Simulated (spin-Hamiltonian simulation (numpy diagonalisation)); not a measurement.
# Angular dependence of the EPR lines of a carbon triplet

Each point is a computed resonance of a carbon centre with spin 1 at 9.4 GHz for one direction of the field in the zx plane. Spin S = 1; g = 2.0030; D = −297 MHz. Nuclei are left out.

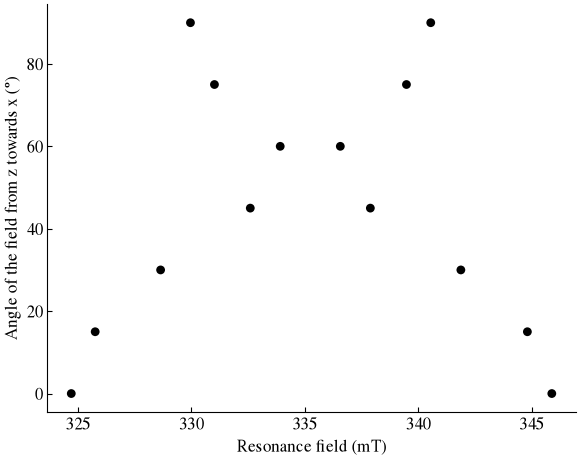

A spin of 1 has two allowed transitions in a strong field. With the field along z the lines run from 324.7 to 345.9 mT. Among the angles drawn the pattern is narrowest at 60°, near the magic angle of 54.7° at which 3 cos²θ − 1, and with it the first-order shift by D, vanishes.
